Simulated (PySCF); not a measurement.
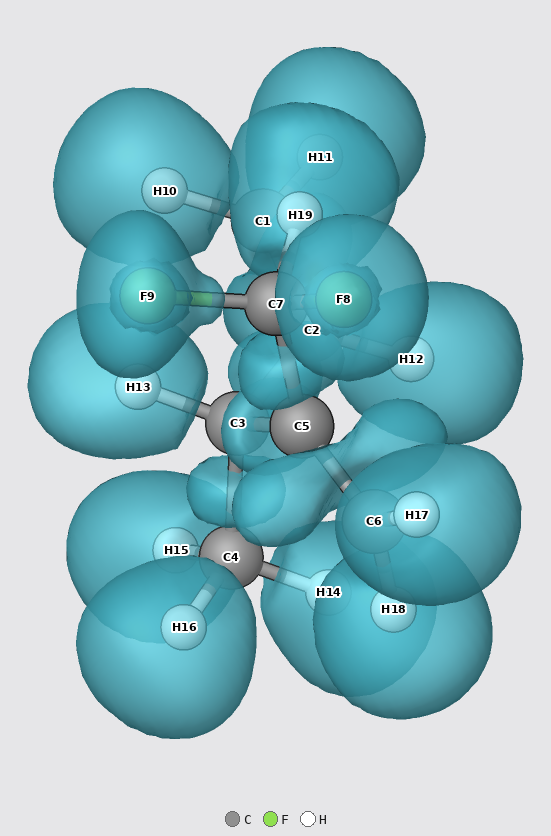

The picture shows: C$_{7}$H$_{10}$F$_{2}$. Isosurface of the ELF at 0.75 (cyan), seen at an oblique angle. Only the valence region is drawn (cores and ρ < 0.01 e/Å³ removed).

Geometry: GFN2-xTB.

Theory: PBE0/pcSseg-1, SCF density, gas phase, non-relativistic in PySCF.

```yaml
atoms:
  - { symbol: C, position_ang: [-2.3580, 0.8360, 0.4422] }
  - { symbol: C, position_ang: [-1.2937, 0.6616, -0.3175] }
  - { symbol: C, position_ang: [-0.3397, -0.4976, -0.1961] }
  - { symbol: C, position_ang: [-0.2994, -1.2746, -1.5111] }
  - { symbol: C, position_ang: [1.0117, 0.0356, 0.2222] }
  - { symbol: C, position_ang: [2.0855, 0.1429, -0.5413] }
  - { symbol: C, position_ang: [1.0368, 0.4718, 1.6667] }
  - { symbol: F, position_ang: [2.1974, 1.0734, 2.0147] }
  - { symbol: F, position_ang: [0.9121, -0.6043, 2.4945] }
  - { symbol: H, position_ang: [-2.6191, 0.1396, 1.2227] }
  - { symbol: H, position_ang: [-3.0170, 1.6782, 0.3156] }
  - { symbol: H, position_ang: [-1.0484, 1.3699, -1.0979] }
  - { symbol: H, position_ang: [-0.6942, -1.1654, 0.5976] }
  - { symbol: H, position_ang: [-0.0524, -0.6184, -2.3418] }
  - { symbol: H, position_ang: [-1.2761, -1.7125, -1.7026] }
  - { symbol: H, position_ang: [0.4363, -2.0729, -1.4578] }
  - { symbol: H, position_ang: [3.0076, 0.5434, -0.1562] }
  - { symbol: H, position_ang: [2.0879, -0.1612, -1.5716] }
  - { symbol: H, position_ang: [0.2129, 1.1639, 1.9102] }
```

Identify the bonds, lone pairs and shells in this picture.

Answer. The surface consists of six regions between bonded C–C atoms (shared pairs), ten regions around hydrogen nuclei and two regions on F in which the atom's valence shell and bonds are merged.

Values along some short contacts:
C–C (1.32 Å): the ELF peaks at about 0.90 between the atoms (a multiple bond). C–F (1.35 Å): the ELF peaks at about 0.85 between the atoms, as expected for a polar covalent bond.

Run time: the PBE0/pcSseg-1 NMR shielding run behind this (19 atoms in its input) took 76 s of wall time on one thread of Arm Neoverse N1, with a peak memory of 0.9 GiB. The host was shared with other jobs.
